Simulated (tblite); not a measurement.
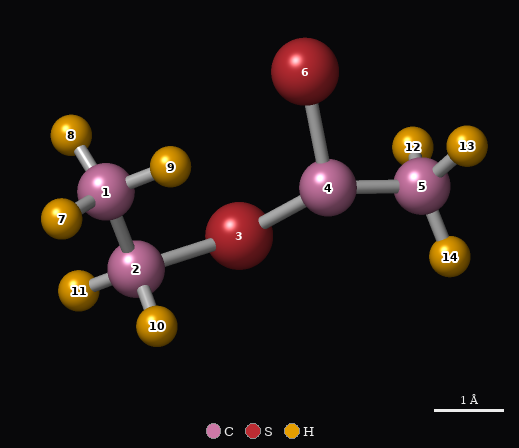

This is the input geometry for a relaxation of C4H8S2 (charge −1, multiplicity 2). The picture is a ball-and-stick view, seen at a tilt.

The calculation used GFN2-xTB geometry optimisation, gas phase (tblite).

```xyz
14

C    -1.9398    0.4493    0.8456
C    -1.7468   -0.2728   -0.4860
S    -0.0690    0.0211   -1.1527
C     1.2273   -0.2139    0.0436
C     2.6033   -0.3753   -0.5667
S     1.3620    1.1301    1.2099
H    -2.7733   -0.0082    1.4389
H    -2.0919    1.5402    0.6866
H    -1.0105    0.2514    1.4346
H    -1.8071   -1.3642   -0.2045
H    -2.5406    0.0002   -1.2123
H     2.7765    0.5313   -1.1930
H     3.3093   -0.3805    0.3023
H     2.7000   -1.3091   -1.1685
```

Q: Where does the relaxation end?

A: The largest move after the best rigid fit is that of H10, 0.80 Å. Largest moves by element: H 0.80 Å, S 0.72 Å, C 0.59 Å. Some distances before and after: C4–S6 1.785 → 1.692 Å, C2–S3 1.829 → 1.872 Å, C2–H10 1.129 → 1.091 Å, S3–C4 1.780 → 1.750 Å. Bond angles that change, for instance: C5–C4–S6 106.0° → 120.3°, C2–S3–C4 113.7° → 100.8°, S3–C4–S6 113.3° → 122.7°. Among other motions, groups turn about C2–S3 by about 25°. Over 73 geometry steps the energy falls by 18.1 kcal/mol.

The structure at the end:

```xyz
14

C    -1.9883    0.3885    0.8457
C    -1.4380   -0.2781   -0.3965
S    -0.0529    0.7423   -1.1349
C     1.2529    0.3730   -0.0297
C     2.3613   -0.4542   -0.6045
S     1.4688    1.1901    1.4360
H    -2.7162   -0.2523    1.3490
H    -2.4648    1.3326    0.5861
H    -1.1668    0.5984    1.5293
H    -1.0137   -1.2569   -0.1665
H    -2.1895   -0.3772   -1.1824
H     2.9917    0.1213   -1.2948
H     2.9967   -0.8223    0.2024
H     1.9581   -1.3057   -1.1614
```

After the run, drawn alike:

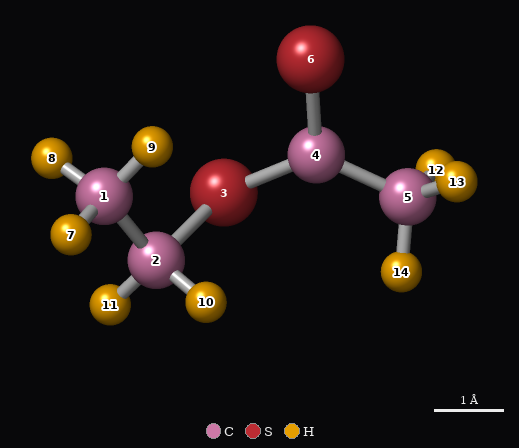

Timing: the GFN2-xTB geometry optimisation behind this (14 atoms in its input) needed 0.64 s of wall time on one thread of Arm Neoverse N1, with a peak memory of 0.18 GiB. The host was shared, so the time is rough.
